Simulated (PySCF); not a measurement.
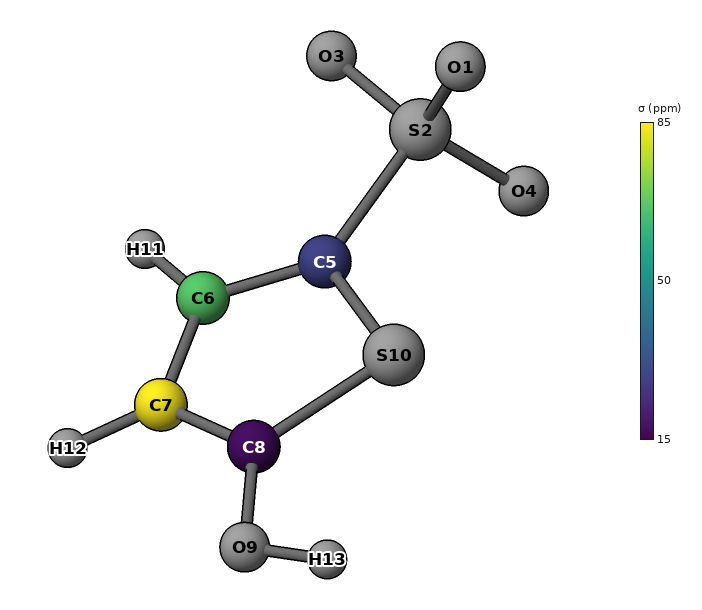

Atoms are coloured by their isotropic NMR shieldings (C only, the others grey). The species has charge −1 and is a spin singlet. Geometry: an image of a reaction path computed with GFN2-xTB, not a minimum. Level of theory: GIAO PBE0/pcSseg-1 NMR shielding, non-relativistic, gas phase (PySCF 2.14.0).

Q: Which C atom is the most shielded (lowest chemical shift)?

A: C7 (84.4 ppm).

Q: Which C atom is the least shielded (highest chemical shift)?

A: C8 (17.7 ppm).

Q: How wide is the range of C shifts?

A: 66.7 ppm.

Give the isotropic NMR shieldings of the C atoms atom by atom.

| atom | σ (ppm) |
| --- | --- |
| C5 | 29.1 |
| C6 | 66.5 |
| C7 | 84.4 |
| C8 | 17.7 |

Time and hardware: the PBE0/pcSseg-1 NMR shielding run behind this (13 atoms in its input) took 23 s of wall time on one thread of Arm Neoverse V2, with a peak memory of 0.96 GiB. The host was shared, so the time is rough.
